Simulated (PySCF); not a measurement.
**CH₆BBrClP: core-level calculation**

System: CH₆BBrClP.
Method: delta-SCF UKS SCAN, def2-TZVP on the ionised atom, pcseg-1 elsewhere, spin-free X2C (PySCF 2.14.0).

Figures and captions count atoms from 1; the log counts them from 0 in places.

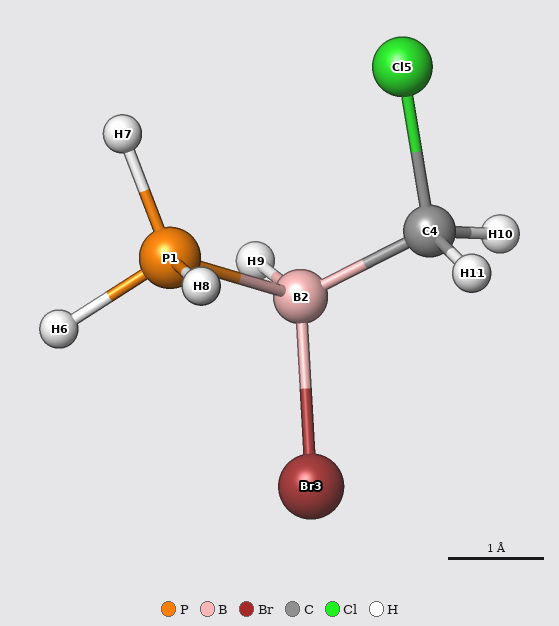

Fig. 1: The structure (ball-and-stick view, seen at a tilt; atoms are numbered from 1 in the order of the input).

Input file
```
{"job": {"kind": "xps", "basis": "def2-TZVP"}, "charge": 0, "multiplicity": 1}
P      1.399897     0.141160     0.339132
B     -0.289191     0.448159    -0.631158
Br    -0.683148     2.388174    -0.214224
C     -1.408686    -0.528607    -0.030897
Cl    -0.782234    -2.226410     0.028426
H      2.385332     1.111384     0.052659
H      2.109231    -1.067414     0.148987
H      1.323714     0.220988     1.749189
H      0.004524     0.283512    -1.798294
H     -2.309155    -0.540809    -0.660707
H     -1.713846    -0.274462     0.994202
```

The first line tells a small driver script what to run in PySCF; the rest is the geometry in Å.

Machine: 1 CPU thread, shared host.

Launched with:
```bash
OMP_NUM_THREADS=1 python <driver script> task.json out
```

What the program printed
```
ground state, core basis on atom 0 (P), 140 functions
  cycle   1  E = -3468.78872981  |g| = 3.13e-01
  cycle   2  E = -3468.77901886  |g| = 3.62e-01
  cycle   3  E = -3468.82308242  |g| = 7.54e-02
  cycle   4  E = -3468.82460102  |g| = 2.54e-02
  cycle   5  E = -3468.82477955  |g| = 7.31e-03
  cycle   6  E = -3468.82478975  |g| = 1.80e-03
  cycle   7  E = -3468.82479226  |g| = 5.55e-04
  cycle   8  E = -3468.82479295  |g| = 1.95e-04
  E(ground) = -3468.97068530 Eh
hole in P 1s of atom 0
  cycle   1  E = -3388.56957677  |g| = 3.20e+00
  cycle   2  E = -3383.85396367  |g| = 3.06e+00
[... 9 cycles left out ...]
  E(ion) = -3389.73007463 Eh   <S^2> = 0.7518   hole on atom = 1.000   binding energy = 2156.247 eV
hole in P 2p of atom 0
[... 11 cycles left out ...]
  E(ion) = -3463.85732278 Eh   <S^2> = 0.7534   hole on atom = 1.002   binding energy = 139.142 eV
  2p3/2 = 138.923 eV   2p1/2 = 139.798 eV
ground state, core basis on atom 1 (B), 138 functions
[... 6 cycles left out ...]
  E(ground) = -3468.97680929 Eh
hole in B 1s of atom 1
[... 11 cycles left out ...]
  E(ion) = -3461.77629210 Eh   <S^2> = 0.7805   hole on atom = 1.000   binding energy = 195.936 eV
ground state, core basis on atom 3 (C), 138 functions
[... 6 cycles left out ...]
  E(ground) = -3468.98128397 Eh
hole in C 1s of atom 3
[... 11 cycles left out ...]
  E(ion) = -3458.25656631 Eh   <S^2> = 0.7774   hole on atom = 1.000   binding energy = 291.834 eV
ground state, core basis on atom 4 (Cl), 140 functions
[... 5 cycles left out ...]
  E(ground) = -3468.97548865 Eh
hole in Cl 1s of atom 4
[... 11 cycles left out ...]
  E(ion) = -3364.88613322 Eh   <S^2> = 0.7523   hole on atom = 1.000   binding energy = 2832.416 eV
hole in Cl 2p of atom 4
  cycle   1  E = -3460.74945096  |g| = 1.62e+00
  cycle   2  E = -3459.29417139  |g| = 1.64e+00
  cycle   3  E = -3460.69784032  |g| = 8.48e-01
  cycle   4  E = -3461.17434432  |g| = 2.05e-01
  cycle   5  E = -3461.19367076  |g| = 1.57e-01
  cycle   6  E = -3461.20658644  |g| = 2.84e-02
  cycle   7  E = -3461.20701754  |g| = 1.16e-02
  cycle   8  E = -3461.20709599  |g| = 2.96e-03
  cycle   9  E = -3461.20710255  |g| = 1.05e-03
  cycle  10  E = -3461.20710355  |g| = 3.18e-04
  E(ion) = -3461.37577145 Eh   <S^2> = 0.7517   hole on atom = 1.001   binding energy = 206.799 eV
  2p3/2 = 206.205 eV   2p1/2 = 207.828 eV
```

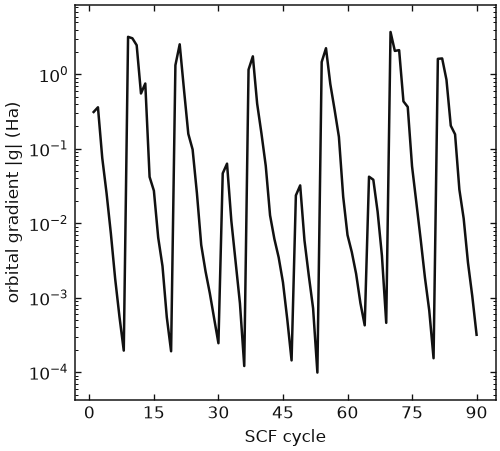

Fig. 2: Convergence of the self-consistent field: orbital gradient |g| against the SCF cycle. All cycles printed in the log are drawn one after another.

Summary

| quantity | value |
| --- | --- |
| outcome | converged |
| wall time | 38 s |
| peak memory | 0.45 GiB |

Hardware used: one thread of Arm Neoverse V2. The machine was shared with other jobs.
